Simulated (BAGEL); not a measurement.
# FCI/3-21G (density fitting with qzvpp-jkfit) run of [CH3]− (SMILES [CH3-])

What is the vertical singlet–triplet gap of [CH3]− at FCI/3-21G (density fitting with qzvpp-jkfit)? 

The results are computed with BAGEL 1.2.2.

## Step 1: The structure to begin with

[CH3]− has 4 atoms, charge -1, and is taken as a singlet. SMILES: `[CH3-]`. The shape is that of a GFN2-xTB optimisation.

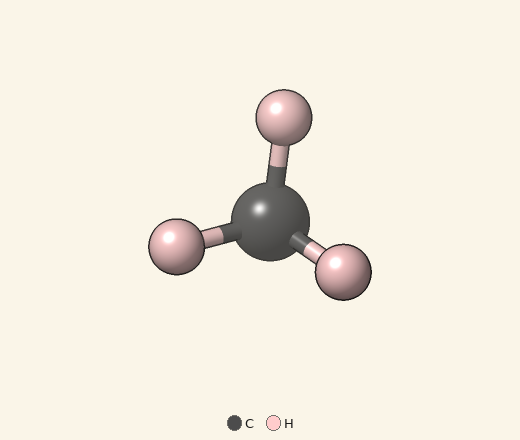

Viewed from a chosen angle; carbon dark grey, hydrogen pink.

## Step 2: A single-point energy at FCI/3-21G (density fitting with qzvpp-jkfit)

job.json

```json
{ "bagel": [

{
  "title": "molecule",
  "basis": "3-21g",
  "df_basis": "qzvpp-jkfit",
  "angstrom": true,
  "geometry": [
    { "atom": "C", "xyz": [      -0.165700,      -0.175660,       0.295830 ] },
    { "atom": "H", "xyz": [       0.142150,       0.916260,       0.459990 ] },
    { "atom": "H", "xyz": [      -0.786170,      -0.102480,      -0.665750 ] },
    { "atom": "H", "xyz": [       0.809720,      -0.638120,      -0.090080 ] }
  ]
},

{
  "title": "hf",
  "charge": -1
},

{
  "title": "fci",
  "nstate": 1,
  "charge": -1,
  "ncore": 1
}

]}
```

Launch:

```console
$ BAGEL_NUM_THREADS=1 BAGEL job.json > job.out
```

Log:

```text
* using 1 threads per process

  ===============================================================
  ===============================================================

  *** Geometry ***

  { "atom" : "C", "xyz" : [     -0.313128,     -0.331949,      0.559038 ] },
  { "atom" : "H", "xyz" : [      0.268625,      1.731480,      0.869255 ] },
  { "atom" : "H", "xyz" : [     -1.485646,     -0.193659,     -1.258085 ] },
  { "atom" : "H", "xyz" : [      1.530149,     -1.205872,     -0.170227 ] },

  Number of auxiliary basis functions:      129

  Since a DF basis is specified, we compute 2- and 3-index integrals:
    o Being stored without compression. Storage requirement is 0.000 GB

  Number of basis functions:       15
  Number of electrons      :        9

    * METHOD: MOLECULE                             0.02

  *** RHF ***

  === Nuclear Repulsion ===
     9.2005162231

      * DIIS with orbital gradients will be used.

  === RHF iteration (3-21g) ===
      0        -39.15083616          0.06589091           0.00
      1        -39.22545866          0.02395269           0.00
      2        -39.23829328          0.00206825           0.00
      3        -39.23856403          0.00047821           0.00
      4        -39.23859730          0.00010332           0.00
      5        -39.23859920          0.00001567           0.00
      6        -39.23859924          0.00000277           0.00
      7        -39.23859924          0.00000024           0.00
      8        -39.23859924          0.00000004           0.00
      9        -39.23859924          0.00000001           0.00
    * SCF iteration converged.

    * Permanent dipole moment:
           (   -0.332223,    -0.352345,     0.592272) a.u.

    * METHOD: HF                                   0.02

  ---------------------------
        FCI calculation
  ---------------------------

  Performs exactly the same way as Knowles & Handy 1984 CPL

  o alpha-beta strings
      length:          2002
  o size of the space
      determinant space:  1002001
      spin-adapted space: 273273

  o single displacement lists (alpha)
      length:         44044
  o single displacement lists (beta)
      length:         44044
 Constructing space of all determinants that can formed by removing 1 electron from 4 alpha and 4 beta electrons.

 Space is made up of 4 determinants.
  o forming links

     guess   0:   closed 1111..........       open ..............

  === FCI iteration ===

      0  0       -39.23859924     5.09e-04      1.48
      1  0       -39.33973060     1.96e-04      1.43
      2  0       -39.34973734     6.96e-05      1.41
      3  0       -39.35083008     2.14e-05      1.41
      4  0       -39.35094033     6.30e-06      1.40
      5  0       -39.35095129     2.08e-06      1.46
      6  0       -39.35095263     8.68e-07      1.37
      7  0       -39.35095289     4.05e-07      1.40
      8  0       -39.35095294     1.54e-07      1.40
      9  0       -39.35095294     5.84e-08      1.41
     10  0       -39.35095294     1.86e-08      1.42
     11  0       -39.35095294     5.39e-09      1.42
     12  0       -39.35095294     1.67e-09      1.42
     13  0       -39.35095294     5.20e-10      1.47
     14  0       -39.35095294     1.75e-10      1.41
     15  0 *     -39.35095294     6.32e-11      1.21

     * ci vector, state   0, <S^2> = 0.0000
       2222..........    -0.9706508897
       22.2.2........     0.0541610530
       2.22..2.......     0.0541278669

    * METHOD: FCI                                 23.12

  ===============================================================
```

Run time: 23 s. Hardware: 1 thread of Arm Neoverse V2, shared host; peak memory 0.73 GiB.

## Step 3: The triplet at the same level

input.json

```json
{ "bagel" : [

{
  "title" : "molecule",
  "basis" : "3-21g",
  "df_basis" : "qzvpp-jkfit",
  "angstrom" : true,
  "geometry" : [
    { "atom" : "C", "xyz" : [   -0.165700,   -0.175660,    0.295830 ] },
    { "atom" : "H", "xyz" : [    0.142150,    0.916260,    0.459990 ] },
    { "atom" : "H", "xyz" : [   -0.786170,   -0.102480,   -0.665750 ] },
    { "atom" : "H", "xyz" : [    0.809720,   -0.638120,   -0.090080 ] }
  ]
},
{ "title" : "hf", "charge" : -1 },
{ "title" : "fci", "nstate" : 1, "charge" : -1, "ncore" : 1, "nspin" : 2 }

]}
```

Launch:

```console
$ BAGEL_NUM_THREADS=1 BAGEL input.json > input.out
```

Log:

```text
* using 1 threads per process

  ===============================================================
  ===============================================================

  *** Geometry ***

  { "atom" : "C", "xyz" : [     -0.313128,     -0.331949,      0.559038 ] },
  { "atom" : "H", "xyz" : [      0.268625,      1.731480,      0.869255 ] },
  { "atom" : "H", "xyz" : [     -1.485646,     -0.193659,     -1.258085 ] },
  { "atom" : "H", "xyz" : [      1.530149,     -1.205872,     -0.170227 ] },

  Number of auxiliary basis functions:      129

  Since a DF basis is specified, we compute 2- and 3-index integrals:
    o Being stored without compression. Storage requirement is 0.000 GB

  Number of basis functions:       15
  Number of electrons      :        9

    * METHOD: MOLECULE                             0.01

  *** RHF ***

  === Nuclear Repulsion ===
     9.2005162231

      * DIIS with orbital gradients will be used.

  === RHF iteration (3-21g) ===
      0        -39.15083616          0.06589091           0.00
      1        -39.22545866          0.02395269           0.00
      2        -39.23829328          0.00206825           0.00
      3        -39.23856403          0.00047821           0.00
      4        -39.23859730          0.00010332           0.00
      5        -39.23859920          0.00001567           0.00
      6        -39.23859924          0.00000277           0.00
      7        -39.23859924          0.00000024           0.00
      8        -39.23859924          0.00000004           0.00
      9        -39.23859924          0.00000001           0.00
    * SCF iteration converged.

    * Permanent dipole moment:
           (   -0.332223,    -0.352345,     0.592272) a.u.

    * METHOD: HF                                   0.02

  ---------------------------
        FCI calculation
  ---------------------------

  Performs exactly the same way as Knowles & Handy 1984 CPL

  o alpha-beta strings
      length:          2366
  o size of the space
      determinant space:  728728
      spin-adapted space: 455455

  o single displacement lists (alpha)
      length:        100100
  o single displacement lists (beta)
      length:         13104
 Constructing space of all determinants that can formed by removing 1 electron from 5 alpha and 3 beta electrons.

 Space is made up of 4 determinants.
  o forming links

     guess   0:   closed 111...........       open ...11.........

  === FCI iteration ===

      0  0       -39.01019747     6.12e-04      0.98
      1  0       -39.13097353     2.43e-04      0.98
      2  0       -39.14595395     8.31e-05      0.98
      3  0       -39.14756818     2.78e-05      0.97
      4  0       -39.14775834     1.03e-05      0.99
      5  0       -39.14778506     4.02e-06      0.97
      6  0       -39.14778927     1.71e-06      0.95
      7  0       -39.14778997     6.99e-07      0.94
      8  0       -39.14779008     2.86e-07      0.99
      9  0       -39.14779010     1.44e-07      0.97
     10  0       -39.14779011     6.59e-08      0.99
     11  0       -39.14779011     3.75e-08      0.98
     12  0       -39.14779011     3.54e-08      0.99
     13  0       -39.14779011     2.78e-08      0.97
     14  0       -39.14779011     1.14e-08      0.96
     15  0       -39.14779011     3.49e-09      0.96
     16  0       -39.14779011     1.11e-09      1.01
     17  0       -39.14779011     3.78e-10      0.99
     18  0       -39.14779011     1.24e-10      0.97
     19  0 *     -39.14779011     4.07e-11      0.85

     * ci vector, state   0, <S^2> = 2.0000
       222aa.........     0.9524466148
       22aaab........     0.0694727213
       2a2aa.b.......    -0.0693734574
       22baaa........     0.0692812019
       2b2aa.a.......    -0.0692215657
       222.a....a....     0.0577938048
       22.aa2........    -0.0524709518
       2.2aa.2.......    -0.0524425257

    * METHOD: FCI                                 19.79

  ===============================================================
```

Run time: 20 s. Hardware: 1 thread of Arm Neoverse V2, shared host; peak memory 0.59 GiB.

## Step 4: Summary of results

At FCI/3-21G (density fitting with qzvpp-jkfit), 1 core orbital frozen:

| quantity | value |
| --- | --- |
| singlet: total energy | -39.35095 Eh |
| triplet: total energy | -39.14779 Eh |
| vertical energy of the triplet above the singlet | 5.528 eV |

In words: At this shape the triplet lies 5.53 eV (127 kcal/mol) above the singlet. For an anion a state so high probably lies above electron detachment.
